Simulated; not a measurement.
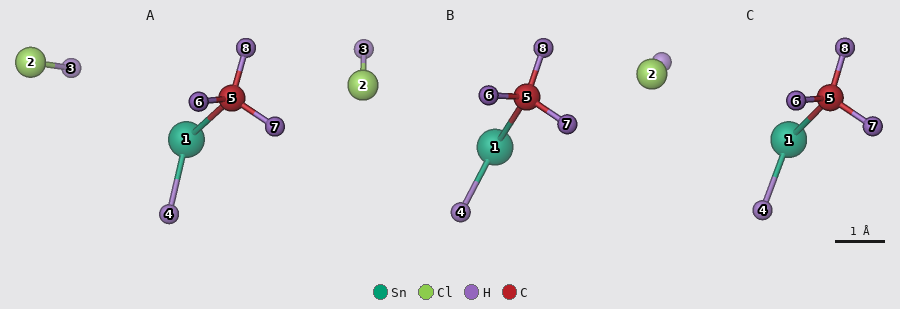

3 geometries from one relaxation of CH₅ClSn, in shuffled order. The picture is a ball-and-stick view, seen at a tilt.

The run was meant to prepare an end point of a later path (reaction) calculation, from a guessed geometry; whether the relaxed structure still is that end point isn't judged here.

Method: RKS BHLYP-D4/def2-SVP. Settings: no spin polarisation; force threshold 0.03 eV/Å; at most 50 steps.

**Put them in the order of the run, from the start to the converged end.**

A, C, B. They are steps 0, 5, 12, at +3.82 kcal/mol, +1.13 kcal/mol relative to the last. After 10 accepted moves (12 points after the start) the energy has fallen by 3.82 kcal/mol. The largest force component goes from 1.3 to 0.028 eV/Å. The line search rejected the trial steps at points 2, 6 of the run, counted from 0. Cl2 moves most after the best rigid fit: 0.84 Å. By element the largest moves are Cl 0.84 Å, H 0.45 Å, Sn 0.26 Å, C 0.13 Å. Near-neighbour distances that change, for instance: Sn1–Cl2 3.605 → 3.052 Å, Cl2–H3 1.328 → 1.282 Å, Sn1–C5 2.196 → 2.210 Å, Sn1–H4 1.769 → 1.776 Å. Bond angles that change, for instance: Sn1–C5–H6 109.5° → 111.7°.

Limits of the set-up: the start holds two separate molecules, 2.9 Å apart at their closest, whose relative position is a soft coordinate.

The BHLYP-D4/def2-SVP relaxation behind this (8 atoms in its input) took 52 s of wall time on one thread of Arm Neoverse V1, with a peak memory of 0.17 GiB. Launch command: `dft run input.yaml --threads 1 --pin off --max-ram 2048MiB --backend cpu --events-out ev --progress --plain --runs-dir out`. The host was shared, and the program was a development build.
